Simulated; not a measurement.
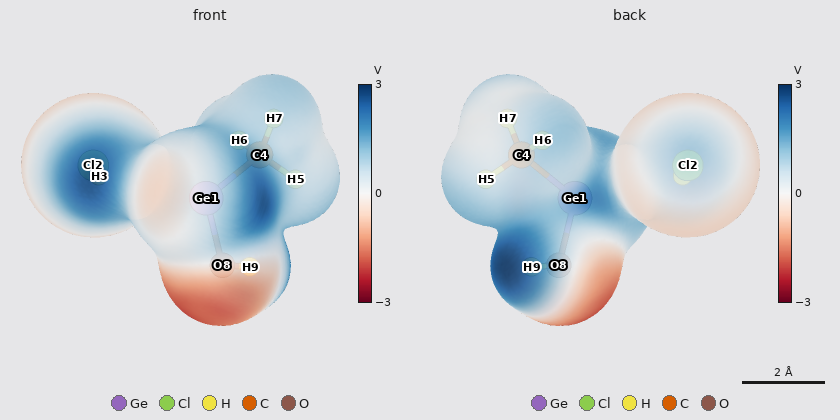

Figure. CH4GeO···HCl. The electrostatic potential painted on the density surface at 0.004 e/bohr³, seen from the front and from behind; the colour scale runs from red (negative) to blue (positive).

Not at a stationary point (largest force 1.0 eV/Å).

Computed with RKS B3LYP/def2-SVP.

```tsv
atom	x (Å)	y (Å)	z (Å)
Ge	0.1914	-0.1850	-0.8721
Cl	1.8828	0.3461	2.0539
H	2.2935	-0.1883	0.9012
C	-1.0252	1.4139	-0.7169
H	-2.0860	1.1465	-0.8620
H	-0.9074	1.8498	0.2919
H	-0.7477	2.1946	-1.4441
O	-0.9818	-1.4676	-0.4024
H	-1.8671	-1.1590	-0.1508
```

Describe the electrostatic potential map.

Answer. The most negative region (about −1.9 V) lies over O8, the most positive (about +2.8 V) over H9. Cl2 shows a σ-hole: about +0.8 V at the tip opposite its bond, against about −0.3 V on its flanks. O8 is a likely acceptor of a hydrogen bond.

The B3LYP/def2-SVP relaxation behind this (9 atoms in its input) took 41 s (wall time) on 2 threads of Arm Neoverse V2, with a peak memory of 0.23 GiB. The host was shared with other jobs. The program was a development build.
